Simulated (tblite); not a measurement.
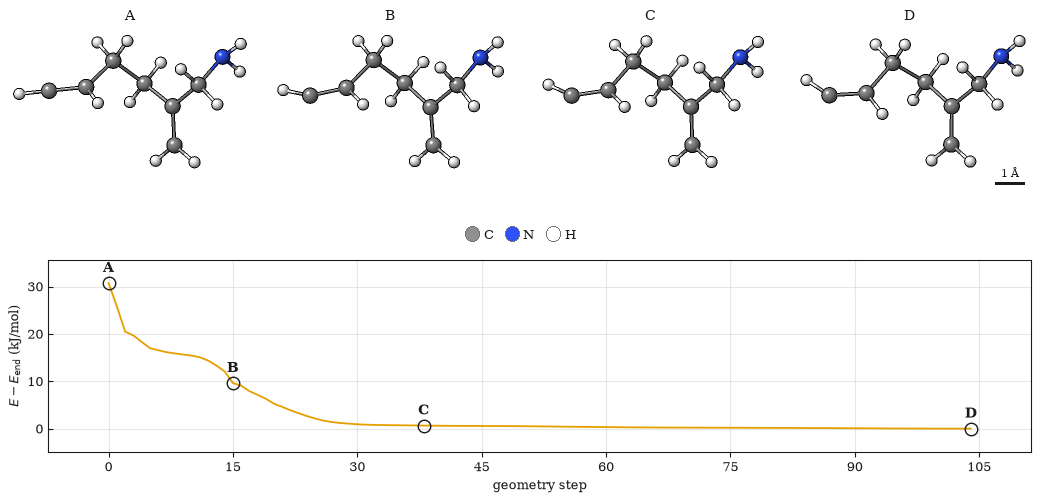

Frames of a relaxation of C$_{7}$H$_{12}$N (multiplicity 2), marked on the history of the run. A ball-and-stick model, seen face on.

Method: tblite, GFN2-xTB geometry optimisation, gas phase. 

Question: Describe the path.

Answer: An H atom moves most after the best rigid fit: 0.56 Å. Largest moves by element: H 0.56 Å, C 0.22 Å, N 0.11 Å. Among the contacts that change: C–C 1.355 → 1.324 Å, C–C 1.316 → 1.289 Å, C–C 1.502 → 1.523 Å, C–C 1.549 → 1.533 Å. Bond angles that change, for instance: C–C–H 179.7° → 138.6°, N–C–H 108.7° → 113.3°, C–C–H 117.3° → 112.8°. After 104 geometry steps the energy has fallen by 30.7 kJ/mol. Cost: 0.69 s on 1 thread of Arm Neoverse V1, with other jobs on the host. From step 0 to 15: a C atom moves most (0.24 Å), energy −21.1 kJ/mol. From step 15 to 38: an H atom moves most (0.27 Å), energy −8.96 kJ/mol. From step 38 to 104: an H atom moves most (0.34 Å), energy −0.66 kJ/mol.
